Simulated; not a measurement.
# BIr4: one candidate of a structure search, part 2 of 2

Where does this trial cell of BIr4 go when cell and atoms are let free?

DFT PBE, scalar-relativistic, plane waves, PAW. The steps go on from the part before.

**4. Spin check on a coarse mesh**

Contents of input.yaml:

```yaml
crystal:
  lattice:
    - [4.0873841097, 0.0, 0.0]
    - [0.0, 4.0873841097, 0.0]
    - [0.0, 0.0, 4.0873841097]
  atoms:
    - { symbol: B, position: [0.0, 0.0, 0.0] }
    - { symbol: Ir, position: [0.5, 0.0, 0.0], spin: 1.0 }
    - { symbol: Ir, position: [0.0, 0.5, 0.0], spin: 1.0 }
    - { symbol: Ir, position: [0.0, 0.0, 0.5], spin: 1.0 }
    - { symbol: Ir, position: [0.5, 0.5, 0.5], spin: 1.0 }
basis:
  ecutwfc: 420
kpoints:
  mp_grid: { grid: [4, 4, 4] }
hamiltonian:
  xc: pbe
scf:
  occupations: { method: gaussian, width: 0.1 }
  lower_state_search: "off"
output:
  forces: true
  stress: true
  eigenvalues: true
  populations: true
magnetization:
  spin_polarized: true
```

Launch:

```
> dft run input.yaml --threads 1 --pin off --max-ram 2560MiB --backend cpu --events-out ev --progress --plain --runs-dir out
```

Output (excerpt; [...] marks lines left out):

```text
[...]
SCF converged after 17 iterations
Magnetization: 0.0000 μB (35.5000 up, 35.5000 down)
Absolute magnetization: 0.0000 μB (∫|ρ↑−ρ↓|, with the PAW one-centre terms)
Spin contamination: 0.0000 ħ² per cell (⟨S²⟩ above its minimum at these occupations)
Per-site moments (μB) at R_I (Å): [(-3.145279124146772e-7, 0.843022972625625), (2.53909429741853e-6, 0.843022972625625), (2.5390942975494664e-6, 0.843022972625625), (2.539094297266467e-6, 0.843022972625625), (2.472671403828494e-6, 1.1922145212792414)]
Free energy (F): -47895.194766 eV
[...]
E sigma→0 (E₀):  -47895.175411 eV
Entropy (-TS):   -0.038711 eV (-7.742 meV/atom)
Fermi energy:    21.831449 eV
[...]
--- Forces (eV/Å), atoms counted from 1 ---
  atom   1  B     -0.00000000     0.00000000     0.00000000
  atom   2  Ir    -0.00000000    -0.00000000     0.00000000
  atom   3  Ir     0.00000000    -0.00000000     0.00000000
  atom   4  Ir     0.00000000     0.00000000     0.00000000
  atom   5  Ir     0.00000000    -0.00000000    -0.00000000
[...]
--- Stress (GPa, compression-positive) ---
       -0.176612      -0.000000       0.000000
        0.000000      -0.176612       0.000000
        0.000000       0.000000      -0.176612
  P = ⅓ Tr σ = -0.1766 GPa (-1.766 kbar)
--- Band table (eV; the first three rows and the last of 20) ---
[...]
--- Löwdin populations: 5 sites ---
  site symbol       q [e]    m [muB]
     0      B      3.9585    -0.0000
     1     Ir     16.5231     0.0000
     2     Ir     16.5231     0.0000
     3     Ir     16.5231     0.0000
     4     Ir     16.7787     0.0000
  spilling = 0.009766 (of n_electrons = 71.000000)
```

Wall time 1.8 s (1 thread of AMD EPYC 9R45 (Zen 5), shared host); peak memory 0.39 GiB.

Site by site:

| atom | Löwdin electrons |
| --- | --- |
| B1 | 3.96 |
| Ir2 | 16.52 |
| Ir3 | 16.52 |
| Ir4 | 16.52 |
| Ir5 | 16.78 |

The Löwdin counts miss 0.69 of the 71 electrons, which the atomic orbitals do not span, so they are no charges.

The same cell is solved with trial moments on Ir. The largest site moment that stays is 0.00 μB and the cell's total 0.00 μB. The workflow keeps spin only above 0.25 μB on a site, so the next run goes without spin.

**5. Relaxation on the finer mesh**

The end of the coarse run is made exact in the group found at a tolerance of 0.06 Å and reduced to its primitive cell.

Contents of input.yaml:

```yaml
crystal:
  lattice:
    - [4.0873841097, 0.0, 0.0]
    - [0.0, 4.0873841097, 0.0]
    - [0.0, 0.0, 4.0873841097]
  atoms:
    - { symbol: B, position: [0.0, 0.0, 0.0] }
    - { symbol: Ir, position: [0.5, 0.0, 0.0] }
    - { symbol: Ir, position: [0.0, 0.5, 0.0] }
    - { symbol: Ir, position: [0.0, 0.0, 0.5] }
    - { symbol: Ir, position: [0.5, 0.5, 0.5] }
basis:
  ecutwfc: 420
kpoints:
  mp_grid: { grid: [10, 10, 10] }
hamiltonian:
  xc: pbe
scf:
  occupations: { method: gaussian, width: 0.1 }
output:
  forces: true
  stress: true
  eigenvalues: true
  write_density: true
  write_potential: true
  elf: true
  volumetric_format: npy
relax:
  adjacent_minimum: "off"
  f_tol: 0.01
  max_steps: 80
  cell: { stress_tol: 0.05 }
```

Launch:

```
> dft run input.yaml --threads 1 --pin off --max-ram 2560MiB --backend cpu --events-out ev --progress --plain --runs-dir out
```

Output (excerpt; [...] marks lines left out):

```text
Warning: RAYON_NUM_THREADS=1 ignored (pool sized by the plan → 1); use --threads N
[...]
Pseudopotentials: kind: paw
Pseudopotential: B, paw, valence charge 3, recommended cutoff 420 eV (normal), B.paw
Pseudopotential: Ir, paw, valence charge 17, recommended cutoff 420 eV (normal), Ir.paw
Functional definition: PBE
[...]
Crystal: 5 atoms, lattice volume = 68.287 Å³
Basis set: ecut = 420 eV, 1357 PW (Γ), exchange–correlation on 60×60×60 points (8 copies of the dense FFT grid, shifted against one another)
Bands: 43, of which v1, the nominal top of the filled ones, is band 36 counted from 1 (35 counted from 0)
Symmetry: 48 space group operations
Space group: Pm-3m (ITA 221), of the structure as read, at distance tolerance 4.1e-5 Å
k-points: 56 of 1000
[...]
SCF iter   1: F=—  HF=-47895.302486 eV  |F-HF|=—  |Δ(HF+E_count)|=         —  Δρ=1.12e-2  dr2=9.39e-2  ethr=1.77e-3  ⟨swp⟩=5.6  Hψ=8316  notcnv=0
[...]
        0.000000      -0.000098       0.000000
        0.000000       0.000000      -0.000098
  P = ⅓ Tr σ = -0.0001 GPa (-0.001 kbar)
--- Band table (eV; the first three rows and the last of 56) ---
[...]
--- Relaxed structure (3 steps of the walk, 3 accepted, 1 SCFs on fresh bases) ---
  F+E_penalty+E_count = -47895.29476586 eV   max|allowed force component| = 4.691e-29 eV/Å   (the final SCF, on the basis selected at the relaxed cell)
  cell:  # Å, volume = 68.2388 Å³
    - [4.086426470310636, 1.925929944387236e-34, 0.0]
    - [1.2839532962581572e-34, 4.086426470310636, 0.0]
    - [0.0, 0.0, 4.086426470310636]
  atoms:
    - { symbol: B, position: [1.1779722021795852e-36, -2.5522731047915965e-36, -7.853148014697223e-37] }
    - { symbol: Ir, position: [0.49999999999999994, 6.282518411746351e-36, 2.159615704057807e-36] }
    - { symbol: Ir, position: [-7.656819314194088e-36, 0.49999999999999994, 1.9632870036921632e-37] }
    - { symbol: Ir, position: [-7.656819314251228e-36, -6.478847112136637e-36, 0.49999999999999994] }
    - { symbol: Ir, position: [0.49999999999999994, 0.49999999999999994, 0.49999999999999994] }
```

It took 10 s on 1 thread of AMD EPYC 9R45 (Zen 5), shared host; peak memory 0.47 GiB.

Relaxation path:

```
step  E - E(step 1) (eV/cell)  largest force component (eV/Å)  pressure (GPa)  volume (Å³)
   1                   0.0000                          0.0000           -0.20        68.29
   2                  -0.0001                          0.0000            0.15        68.20
   3                  -0.0001                          0.0000            0.00        68.24
   4                   0.0000                          0.0000            0.00        68.24
```

Step 1 is the start. Step 4 repeats the geometry before it on a plane-wave basis chosen anew for that cell, so its energy need not be comparable with the rows above.

|  | before | after | change |
| --- | --- | --- | --- |
| a (Å) | 4.087 | 4.086 | 0.0 % |
| b (Å) | 4.087 | 4.086 | 0.0 % |
| c (Å) | 4.087 | 4.086 | 0.0 % |
| volume (Å³/atom) | 13.66 | 13.65 | -0.1 % |
| shortest distance (Å) | 2.044 | 2.043 | 0.0 % |
| space group (0.01 Å) | Pm-3m | Pm-3m | same |

The run keeps the 48 symmetry operations of the start, so it could not have lowered the symmetry.

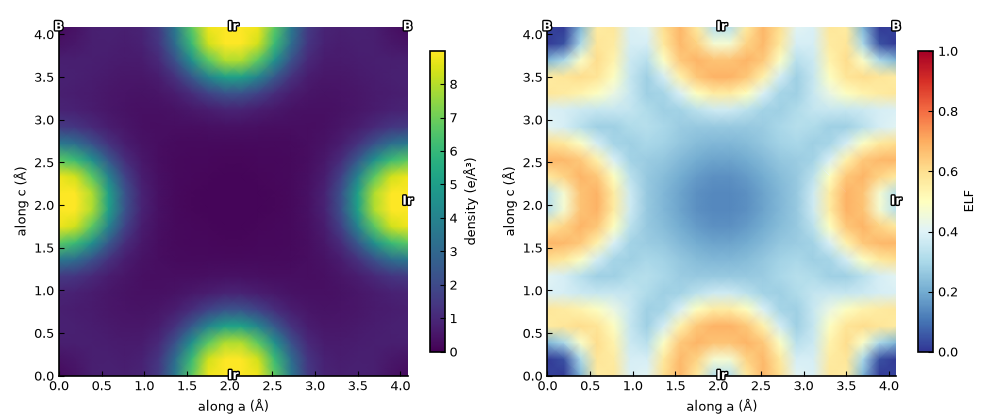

Density (left) and ELF (right) in a lattice plane of the grid's cell (edges 4.09 and 4.09 Å, at 0.000 of the third edge), which holds B and Ir. Only atoms in the plane are labelled. Both are smooth fields of the valence electrons: close to the nuclei they are not physical.

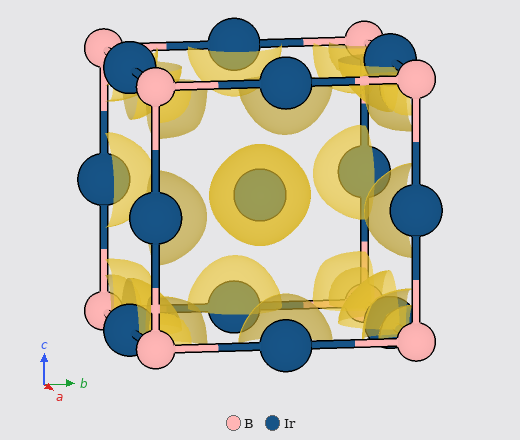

Surface of ELF = 0.54, drawn in one cell.

The highest ELF values outside the cores: 0.60 in the shell around B, 0.7 Å from B.

**6. The same system, input altered**

Contents of input.yaml:

```yaml
crystal:
  lattice:
    - [4.0864264703, 0.0, 0.0]
    - [0.0, 4.0864264703, 0.0]
    - [0.0, 0.0, 4.0864264703]
  atoms:
    - { symbol: B, position: [0.0, 0.0, 0.0] }
    - { symbol: Ir, position: [0.5, 0.0, 0.0] }
    - { symbol: Ir, position: [0.0, 0.5, 0.0] }
    - { symbol: Ir, position: [0.0, 0.0, 0.5] }
    - { symbol: Ir, position: [0.5, 0.5, 0.5] }
basis:
  ecutwfc: 420
kpoints:
  mp_grid: { grid: [10, 10, 10] }
hamiltonian:
  xc: pbe
scf:
  occupations: { method: gaussian, width: 0.1 }
  max_iter: 80
output:
  forces: true
  eigenvalues: true
  stress: true
total_charge: 6
```

Launch:

```
> dft run input.yaml --threads 1 --pin off --max-ram 2560MiB --backend cpu --events-out ev --progress --plain --runs-dir out
```

Output (excerpt; [...] marks lines left out):

```text
Warning: RAYON_NUM_THREADS=1 ignored (pool sized by the plan → 1); use --threads N
[...]
Pseudopotentials: kind: paw
Pseudopotential: B, paw, valence charge 3, recommended cutoff 420 eV (normal), B.paw
Pseudopotential: Ir, paw, valence charge 17, recommended cutoff 420 eV (normal), Ir.paw
Functional definition: PBE
[...]
Crystal: 5 atoms, lattice volume = 68.239 Å³
Basis set: ecut = 420 eV, 1357 PW (Γ), exchange–correlation on 60×60×60 points (8 copies of the dense FFT grid, shifted against one another)
Bands: 39, of which v1, the nominal top of the filled ones, is band 33 counted from 1 (32 counted from 0)
Symmetry: 48 space group operations
Space group: Pm-3m (ITA 221), of the structure as read, at distance tolerance 4.1e-5 Å
k-points: 56 of 1000
[...]
SCF iter   1: F=—  HF=-48037.231166 eV  |F-HF|=—  |Δ(HF+E_count)|=         —  Δρ=2.87e-1  dr2=6.72e1  ethr=1.77e-3  ⟨swp⟩=5.8  Hψ=7803  notcnv=0
[...]
SCF iter  10: F=-48021.424341 eV  HF=-48021.424341 eV  |F-HF|=7.60e-9  |Δ(HF+E_count)|=   3.90e-8  Δρ=2.75e-6  dr2=8.77e-9  ethr=1.54e-10  ⟨swp⟩=6.6  Hψ=7936  notcnv=0
[...]
SCF converged after 10 iterations
Free energy (F): -48021.424341 eV
[...]
E sigma→0 (E₀):  -48021.413350 eV
Entropy (-TS):   -0.021982 eV (-4.396 meV/atom)
Fermi energy:    20.110186 eV
[...]
--- Forces (eV/Å), atoms counted from 1 ---
  atom   1  B     -0.00000000     0.00000000    -0.00000000
  atom   2  Ir    -0.00000000    -0.00000000    -0.00000000
  atom   3  Ir     0.00000000     0.00000000     0.00000000
  atom   4  Ir     0.00000000    -0.00000000     0.00000000
  atom   5  Ir     0.00000000     0.00000000     0.00000000
[...]
--- Stress (GPa, compression-positive) ---
       21.981393      -0.000000       0.000000
        0.000000      21.981393       0.000000
        0.000000       0.000000      21.981393
  P = ⅓ Tr σ = 21.9814 GPa (219.814 kbar)
--- Band table (eV; the first three rows and the last of 56) ---
[...]
```

It took 2.6 s on 1 thread of AMD EPYC 9R45 (Zen 5), shared host; peak memory 0.44 GiB.

**7. Checking the result**

This run ends as converged. It gives a pressure of 22 GPa, far from the sound run.

Look at the input: total_charge is 6. The net charge is not the one intended, so the run treats another number of electrons.

The way back: delete total_charge (the default then holds).

| run | ending | energy change | pressure (GPa) | gap (eV) | force (eV/Å) | cycles | time |
| --- | --- | --- | --- | --- | --- | --- | --- |
| step 5 | converged | - | 0.0 | 0.00 | 0.00 | - | 10 s |
| altered | converged | not comparable | 22.0 | 0.00 | 0.00 | 10 | 2.6 s |

Total energies don't compare across a change of charge; the pressure goes from 0.0 to 22.0 GPa. A charged periodic cell is neutralised by a uniform background, so its energy and pressure also depend on the cell's size.

**8. Outcome**

This closing draws on all 2 parts. Changes of volume or cell count from the first structure of part 1.

| quantity | value |
| --- | --- |
| symmetry at the end (tolerance 0.05 Å) | space group Pm-3m (No. 221) |
| conventional cell | a = 4.086 Å, b = 4.086 Å, c = 4.086 Å, α = 90.00°, β = 90.00°, γ = 90.00° |
| volume | 13.65 Å³/atom |
| energy over the elements | +0.38 eV/atom |
| gap on the mesh | none (metal) |

**Reading.** The space group Pm-3m (No. 221) is kept, and the volume per atom shrinks by 6.1 % from the first guess. With a positive formation energy it can't be a ground state. No finished test with a distortion of lower symmetry is shown, so the end may be a saddle point. The runs treat Ir without spin-orbit coupling. Other magnetic orders were not searched.
